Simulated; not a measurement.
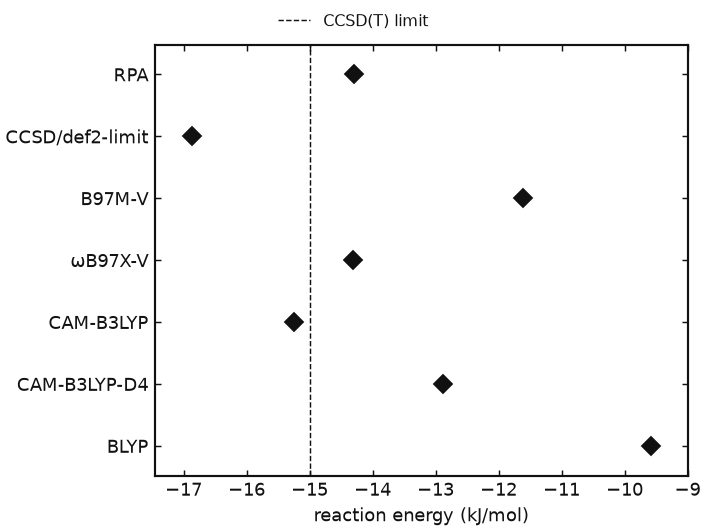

Electronic reaction energy of CH₇GaN₂O (N[CH2][Ga]([NH2])[OH]) + CH₄ (C) → CH₆GaNO ([CH3][Ga]([NH2])[OH]) + CH₅N (CN) (SMILES in brackets) at several levels (functionals in def2-TZVPP unless a basis is named), isolated molecules at PBE0-D4 triple-zeta geometries, minima by their frequencies, no zero-point or thermal terms. The line is frozen-core CCSD(T) at the basis limit (MP2 extrapolated from triple and quadruple zeta, plus CCSD(T) less MP2 in a smaller set). RPA holds a correlation term that converges slowly with the basis, so part of the distance to the limit is basis error. No dispersion term is added to CAM-B3LYP and BLYP.

What do zero-point energy and temperature add?

Answer. Zero-point change 2.9 kJ/mol; at 298.15 K and 1 bar the CCSD(T) limit plus thermal terms gives an enthalpy of reaction of −14.0 and a free energy of −20.1 kJ/mol (harmonic PBE0-D4 modes, ideal gas).

Give the values.

Answer.
```tsv
level	kJ/mol	less CCSD(T) limit
RPA	−14.3	0.7
CCSD/def2-limit	−16.9	−1.9
B97M-V	−11.6	3.4
ωB97X-V	−14.3	0.7
CAM-B3LYP	−15.3	−0.3
CAM-B3LYP-D4	−12.9	2.1
BLYP	−9.6	5.4
CCSD(T) limit	−15.0	0.0
```

Known limits of this run: no scalar relativity up to krypton; outer-core shells are correlated without core-valence functions, which makes the correlated values less sure; one conformer of each flexible molecule.
